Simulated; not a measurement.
# Bi3Se: which structure is lowest

Aim: relax 2 candidate structures of Bi3Se by the same steps and rank them by energy.

Computed with an electronic-structure code (DFT PBE, scalar-relativistic, plane waves, PAW, unless a step's input says otherwise).

1 further run of the same task is left out (it didn't finish).

## Step 1: The system as given

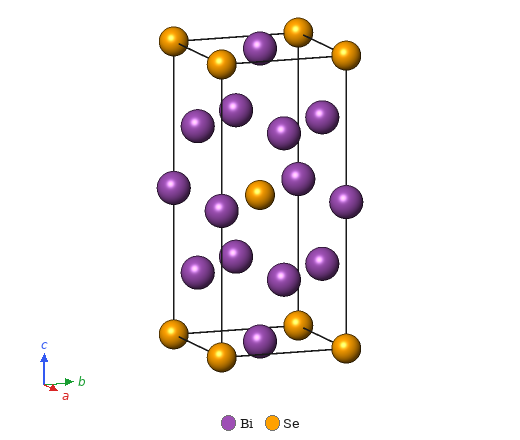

The starting structure, seen slightly off an axis (bismuth purple, selenium orange). Atoms on the faces are drawn again on the opposite ones. The cell drawn here is the conventional one.

As a file:

```cif
data_structure
_symmetry_space_group_name_H-M 'P 1'
_symmetry_Int_Tables_number 1
_cell_length_a 6.2653
_cell_length_b 6.2653
_cell_length_c 6.2653
_cell_angle_alpha 135.550
_cell_angle_beta 135.550
_cell_angle_gamma 64.676
_cell_volume 118.91
loop_
_atom_site_label
_atom_site_type_symbol
_atom_site_fract_x
_atom_site_fract_y
_atom_site_fract_z
_atom_site_occupancy
Bi1 Bi 0.50000 0.50000 0.00000 1
Bi2 Bi 0.25000 0.75000 0.50000 1
Bi3 Bi 0.75000 0.25000 0.50000 1
Se1 Se 0.00000 0.00000 0.00000 1
```

This is candidate A: TiAl3 (D0_22) type (I4/mmm, No. 139).

## Step 2: A first look at the start (candidate A)

The input, input.yaml:

```yaml
crystal:
  lattice:
    - [-2.369802647, 2.369802647, 5.2935851336]
    - [2.369802647, -2.369802647, 5.2935851336]
    - [2.369802647, 2.369802647, -5.2935851336]
  atoms:
    - { symbol: Bi, position: [0.5, 0.5, 0.0] }
    - { symbol: Bi, position: [0.25, 0.75, 0.5] }
    - { symbol: Bi, position: [0.75, 0.25, 0.5] }
    - { symbol: Se, position: [0.0, 0.0, 0.0] }
basis:
  ecutwfc: 420
kpoints:
  mp_grid: { grid: [6, 6, 6] }
hamiltonian:
  xc: pbe
scf:
  occupations: { method: gaussian, width: 0.1 }
  lower_state_search: "off"
output:
  forces: true
  stress: true
  eigenvalues: true
```

On the command line:

```sh
dft run input.yaml --threads 1 --pin off --max-ram 2560MiB --backend cpu --events-out ev --progress --plain --runs-dir out
```

What it wrote, shortened:

```text
Warning: RAYON_NUM_THREADS=1 ignored (pool sized by the plan → 1); use --threads N
[...]
Pseudopotentials: kind: paw
Pseudopotential: Bi, paw, valence charge 15, recommended cutoff 420 eV (normal), Bi.paw
Pseudopotential: Se, paw, valence charge 16, recommended cutoff 420 eV (normal), Se.paw
Functional definition: PBE
[...]
Crystal: 4 atoms, lattice volume = 118.914 Å³
Basis set: ecut = 420 eV, 2289 PW (Γ), exchange–correlation on 90×90×90 points (8 copies of the dense FFT grid, shifted against one another)
Bands: 37, of which v1, the nominal top of the filled ones, is band 31 counted from 1 (30 counted from 0)
Symmetry: 16 space group operations
Space group: I4/mmm (ITA 139), of the structure as read, at distance tolerance 4.9e-5 Å
[...]
SCF converged after 7 iterations
Free energy (F): -42658.004459 eV
[...]
E sigma→0 (E₀):  -42657.993531 eV
Entropy (-TS):   -0.021856 eV (-5.464 meV/atom)
Fermi energy:    11.016098 eV
[...]
--- Forces (eV/Å), atoms counted from 1 ---
  atom   1  Bi     0.00000000     0.00000000     0.00000000
  atom   2  Bi     0.00000000    -0.00000000     0.00000000
  atom   3  Bi    -0.00000000    -0.00000000     0.00000000
  atom   4  Se     0.00000000     0.00000000     0.00000000
[...]
--- Stress (GPa, compression-positive) ---
       -1.611874       0.000000       0.000000
        0.000000      -1.611874       0.000000
        0.000000      -0.000000       0.344153
  P = ⅓ Tr σ = -0.9599 GPa (-9.599 kbar)
--- Band table (eV; the first three rows and the last of 30) ---
[...]
```

Run time: 4.6 s. Hardware: 1 thread of Intel Xeon 6975P-C (Granite Rapids), shared host; peak memory 0.5 GiB.

From the probe: pressure -1.0 GPa, largest force 0.00 eV/Å, gap on this mesh none (metal). By this gap the next run takes a mesh of 14×14×14.

(Continued in part 2 of 4.)
